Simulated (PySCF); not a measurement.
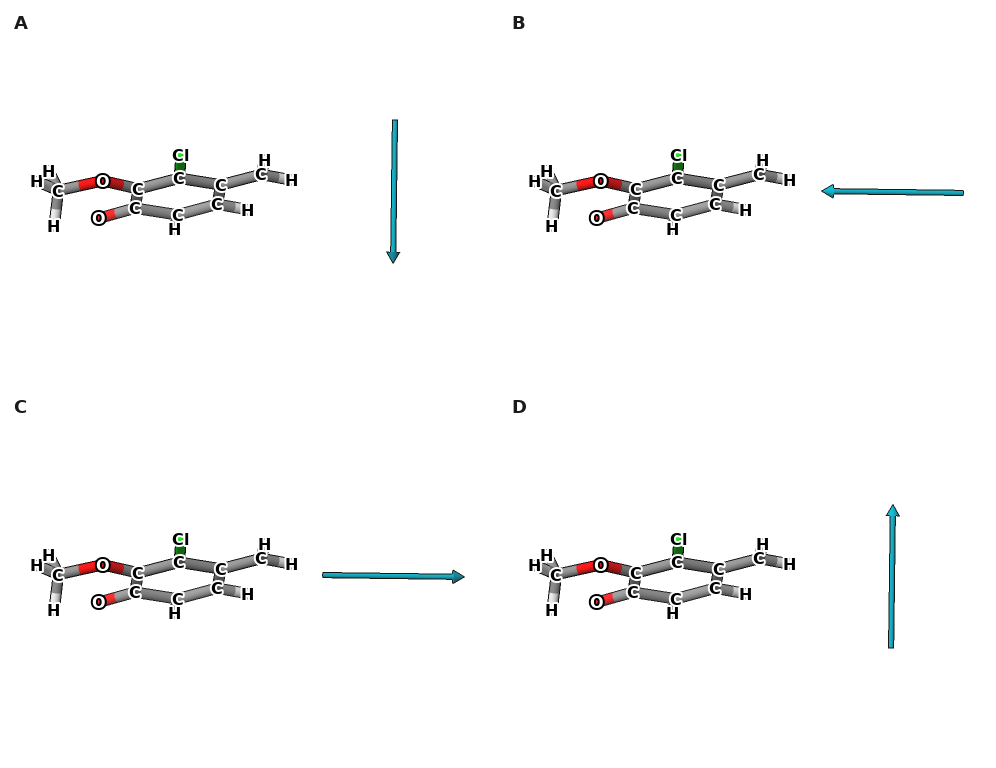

The same molecule four times, each with an arrow. The geometry was computed by an optimisation with GFN2-xTB. No frequency run is at hand to confirm it as a minimum. Method: PBE0/pcSseg-1, gas phase (PySCF 2.14.0).

Question: Which arrow points along the dipole moment, from the negative to the positive end?

Answer: C. The dipole moment is 2.26 D.

The PBE0/pcSseg-1 NMR shielding run behind this (18 atoms in its input) took 50 s of wall time on one thread (processor not recorded).
